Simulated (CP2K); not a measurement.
# C2H5AlFN (SMILES CC#[N+][AlH2-][F]) at MNDOD

What is the energy difference between two shapes of C2H5AlFN at MNDOD? 

The calculation is run with CP2K 2026.2.

4 further runs of the same task are left out: 1 that didn't finish, 3 set aside as unsound or not needed.

### 1 The structure to begin with

C2H5AlFN has 10 atoms, charge 0, and is taken as a singlet. As SMILES, `CC#[N+][AlH2-][F]`. The shape comes from GFN2-xTB, which is rough for such elements, and wasn't checked as a minimum.

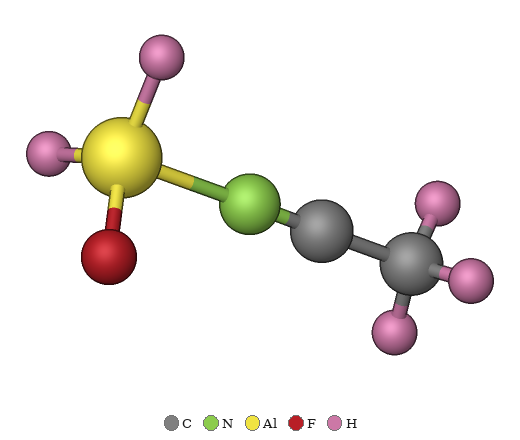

The structure, seen from a chosen angle (carbon grey, nitrogen green, aluminium yellow, fluorine red, hydrogen pink).

### 2 Energy and forces at MNDOD

The input, qs.inp:

```
&FORCE_EVAL
   METHOD QS
   &DFT
      &QS
         METHOD MNDOD
         EPS_DEFAULT 1.0E-10
         &SE
            &COULOMB
               CUTOFF [angstrom] 50
               RC_RANGE [angstrom] 0
            &END COULOMB
            &EXCHANGE
               CUTOFF [angstrom] 50
               RC_RANGE [angstrom] 0
            &END EXCHANGE
         &END SE
      &END QS
      &POISSON
         PERIODIC NONE
         POISSON_SOLVER ANALYTIC
      &END POISSON
      # SCF settings
      &SCF
         SCF_GUESS ATOMIC
         EPS_SCF 1.0E-06
         MAX_SCF 80
         ADDED_MOS 8
         &DIAGONALIZATION
            ALGORITHM STANDARD
         &END DIAGONALIZATION
         &MIXING
            METHOD DIRECT_P_MIXING
            ALPHA 0.4
         &END MIXING
      &END SCF
      &PRINT
         &MOMENTS
            PERIODIC F
            REFERENCE COM
            MAX_MOMENT 1
         &END MOMENTS
         &MO ON
            ENERGIES T
            OCCUPATION_NUMBERS T
            NDIGITS 6
            &EACH
               QS_SCF 0
            &END EACH
            ADD_LAST NUMERIC
         &END MO
         &HIRSHFELD OFF
         &END HIRSHFELD
      &END PRINT
   &END DFT
   &SUBSYS
      &CELL
         ABC 15.2 15.1 12.7
         PERIODIC NONE
      &END CELL
      &COORD
         C     -1.336200    -1.737960     0.006510
         C     -0.471310    -0.608950     0.010830
         N      0.223550     0.300340     0.021060
         Al     1.475310     1.873550     0.021710
         F      0.781910     2.700200    -1.238820
         H     -1.100090    -2.379020     0.855680
         H     -2.370630    -1.402440     0.080390
         H     -1.201140    -2.296290    -0.919760
         H      1.198340     2.411280     1.443120
         H      2.800280     1.139280    -0.280720
      &END COORD
      &TOPOLOGY
         &CENTER_COORDINATES
         &END CENTER_COORDINATES
      &END TOPOLOGY
   &END SUBSYS
   # extra output
   &PRINT
      &FORCES ON
      &END FORCES
   &END PRINT
&END FORCE_EVAL

&GLOBAL
   PROJECT qs
   RUN_TYPE ENERGY_FORCE
   PRINT_LEVEL MEDIUM
&END GLOBAL
```

Run with:

```bash
$ OMP_NUM_THREADS=1 cp2k.psmp -i qs.inp > qs.out 2>&1
```

The program printed:

```text
CP2K| version string:                                       CP2K version 2026.2
[...]
 GLOBAL| Method name                                                        CP2K
[...]
 GLOBAL| Run type                                                   ENERGY_FORCE
[...]
                             - Atoms:                                         10
[...]
                             - Spherical basis functions:                     30
[...]
 Number of electrons:                                                         28
[...]
     1 P_Mix/Diag. 0.40E+00    0.0     0.84805143       -31.5920110555 -3.16E+01
[...]
    15 DIIS/Diag.  0.76E-07    0.0     0.00000017       -39.0999657069 -3.41E-12
  *** SCF run converged in    15 steps ***
  Core-core repulsion energy [eV]:                           1724.05815912425055
  Core Hamiltonian energy [eV]:                             -1719.13625537475468
  Two-electron integral energy [eV]:                        -2137.77215875623551
  Electronic energy [eV]:                                   -2788.02233475287267
  Total energy [eV]:                                        -1063.96417562862189
  Atomic reference energy [eV]:                              1060.52639642091754
  Heat of formation [kcal/mol]:                               -79.27707813588169
[...]
 SE_DIPOLE| Moment [Debye]          4.85094732       6.52143614      -0.20707467
 SE_DIPOLE| Derivative [a.u.]       0.00000000       0.00000000       0.00000000
 ENERGY| Total FORCE_EVAL ( QS ) energy [hartree]            -39.099965706899276
 FORCES| Atomic forces [hartree/bohr]
 FORCES|   Atom     x               y               z               |f|
 FORCES|      1 -8.70511166E-03 -1.08607729E-02 -4.51429062E-04   1.39262035E-02
 FORCES|      2 -8.80253171E-03 -1.19905351E-02  4.46609399E-04   1.48814299E-02
 FORCES|      3  1.80930186E-02  2.01012874E-02  2.87917581E-03   2.71975868E-02
 FORCES|      4  5.45090309E-02 -1.79606118E-02  6.45363767E-02   8.63641242E-02
 FORCES|      5 -2.78048305E-02  4.06751798E-02 -5.60162597E-02   7.46016099E-02
 FORCES|      6  1.45581448E-03 -1.27707823E-02  1.30805978E-02   1.83388744E-02
 FORCES|      7 -1.81437414E-02  2.22234529E-03  1.16098391E-03   1.83161692E-02
 FORCES|      8 -7.42280484E-05 -1.14766245E-02 -1.42248587E-02   1.82774458E-02
 FORCES|      9  7.76756081E-03 -9.18252595E-03 -1.97392369E-02   2.31147411E-02
 FORCES|     10 -1.82949815E-02  1.12430401E-02  8.32804064E-03   2.30319031E-02
 FORCES| Sum     8.32667268E-17  9.29811783E-16 -3.19189120E-16
 FORCES| Total atomic force                                       9.86592618E-16
[...]
```

Wall time 0.28 s (1 thread of Arm Neoverse V1, shared host).

### 3 The distorted shape at the same level

The input, gas.inp:

```
&FORCE_EVAL
 METHOD QS
 &DFT
  &QS
   METHOD MNDOD
   EPS_DEFAULT 1.0E-10
   &SE
    &COULOMB
     CUTOFF [angstrom] 50
     RC_RANGE [angstrom] 0
    &END COULOMB
    &EXCHANGE
     CUTOFF [angstrom] 50
     RC_RANGE [angstrom] 0
    &END EXCHANGE
   &END SE
  &END QS
  &POISSON
   PERIODIC NONE
   POISSON_SOLVER ANALYTIC
  &END POISSON
  &SCF
   SCF_GUESS ATOMIC
   EPS_SCF 1.0E-06
   MAX_SCF 80
   ADDED_MOS 8
   &DIAGONALIZATION
    ALGORITHM STANDARD
   &END DIAGONALIZATION
   &MIXING
    METHOD DIRECT_P_MIXING
    ALPHA 0.4
   &END MIXING
  &END SCF
  &PRINT
   &MOMENTS
    PERIODIC F
    REFERENCE COM
    MAX_MOMENT 1
   &END MOMENTS
   &MO ON
    ENERGIES T
    OCCUPATION_NUMBERS T
    NDIGITS 6
    &EACH
     QS_SCF 0
    &END EACH
    ADD_LAST NUMERIC
   &END MO
   &HIRSHFELD OFF
   &END HIRSHFELD
  &END PRINT
 &END DFT
 &SUBSYS
  &CELL
   ABC 15.2 15 12.7
   PERIODIC NONE
  &END CELL
  &COORD
   C     -1.312907    -1.705131     0.048104
   C     -0.438067    -0.589362     0.015149
   N      0.240970     0.304700    -0.073950
   Al     1.386100     1.821231     0.110158
   F      0.777467     2.704595    -1.232495
   H     -1.006129    -2.342024     0.814402
   H     -2.372917    -1.475129     0.024477
   H     -1.200413    -2.268069    -0.933319
   H      1.257686     2.408908     1.433043
   H      2.805212     1.123368    -0.321928
  &END COORD
  &TOPOLOGY
   &CENTER_COORDINATES
   &END CENTER_COORDINATES
  &END TOPOLOGY
 &END SUBSYS
 &PRINT
  &FORCES ON
  &END FORCES
 &END PRINT
&END FORCE_EVAL

&GLOBAL
 PROJECT_NAME gas
 RUN_TYPE ENERGY_FORCE
 PRINT_LEVEL MEDIUM
&END GLOBAL
```

Run with:

```bash
$ OMP_NUM_THREADS=1 cp2k.psmp -i gas.inp > gas.out 2>&1
```

The program printed:

```text
CP2K| version string:                                       CP2K version 2026.2
[...]
 GLOBAL| Method name                                                        CP2K
[...]
 GLOBAL| Run type                                                   ENERGY_FORCE
[...]
                             - Atoms:                                         10
[...]
                             - Spherical basis functions:                     30
[...]
 Number of electrons:                                                         28
[...]
     1 P_Mix/Diag. 0.40E+00    0.0     0.83312064       -31.5530916762 -3.16E+01
[...]
    15 DIIS/Diag.  0.80E-07    0.0     0.00000019       -39.0825213000 -3.75E-12
  *** SCF run converged in    15 steps ***
  Core-core repulsion energy [eV]:                           1735.17990731573536
  Core Hamiltonian energy [eV]:                             -1721.67248213807966
  Two-electron integral energy [eV]:                        -2153.99382870943282
  Electronic energy [eV]:                                   -2798.66939649279584
  Total energy [eV]:                                        -1063.48948917706070
  Atomic reference energy [eV]:                              1060.52639642091754
  Heat of formation [kcal/mol]:                               -68.33054764721298
[...]
 SE_DIPOLE| Moment [Debye]          5.77295622       7.21977255      -1.04867237
 SE_DIPOLE| Derivative [a.u.]       0.00000000       0.00000000       0.00000000
 ENERGY| Total FORCE_EVAL ( QS ) energy [hartree]            -39.082521300026677
 FORCES| Atomic forces [hartree/bohr]
 FORCES|   Atom     x               y               z               |f|
 FORCES|      1 -1.12799981E-02 -1.73577447E-02 -6.34003481E-02   6.66943310E-02
 FORCES|      2 -5.31603582E-02 -5.34280040E-02  1.95647033E-03   7.53949804E-02
 FORCES|      3  4.13194539E-02  5.15551897E-02  1.34855512E-03   6.60836852E-02
 FORCES|      4  7.65330602E-02  1.28083101E-02  4.08182429E-03   7.77047193E-02
 FORCES|      5 -1.32833268E-02  2.35582566E-02 -2.46909957E-02   3.66208068E-02
 FORCES|      6  6.30567499E-03 -3.63805888E-02  4.50550924E-02   5.82517823E-02
 FORCES|      7 -1.81456718E-02  1.04243728E-02  1.21201661E-02   2.41832872E-02
 FORCES|      8  3.18474929E-03  1.55882427E-03  7.99244802E-03   8.74367122E-03
 FORCES|      9 -9.05932323E-04 -6.34252324E-03 -1.02977994E-03   6.48912638E-03
 FORCES|     10 -3.05676512E-02  1.36039074E-02  1.65665674E-02   3.73349534E-02
 FORCES| Sum     4.85722573E-16  6.80011603E-16 -1.52655666E-16
 FORCES| Total atomic force                                       8.49497469E-16
[...]
```

Wall time 0.28 s (1 thread of Arm Neoverse V1, shared host).

### 4 Summary of results

At MNDOD:

```
                                                  quantity           value
                                 first shape: total energy    -39.09997 Eh
                                first shape: dipole moment          8.13 D
                                  first shape: HOMO energy       -10.73 eV
                                  first shape: LUMO energy        -0.44 eV
                                first shape: HOMO–LUMO gap        10.29 eV
    first shape: heat of formation at this unrelaxed shape  -79.3 kcal/mol
                     first shape: largest force on an atom      4.441 eV/Å
                             distorted shape: total energy    -39.08252 Eh
                            distorted shape: dipole moment          9.30 D
                              distorted shape: HOMO energy       -10.40 eV
                              distorted shape: LUMO energy        -0.76 eV
                            distorted shape: HOMO–LUMO gap         9.64 eV
distorted shape: heat of formation at this unrelaxed shape  -68.3 kcal/mol
                 distorted shape: largest force on an atom      3.996 eV/Å
                    energy change with the atoms displaced        0.475 eV
```

**Reading.** With the atoms displaced the energy rises by 0.47 eV (10.9 kcal/mol). The first shape isn't relaxed at this level, so the change isn't measured from a minimum. The largest force (first shape) is 4.44 eV/Å: the shape isn't a stationary point for this species at this level.
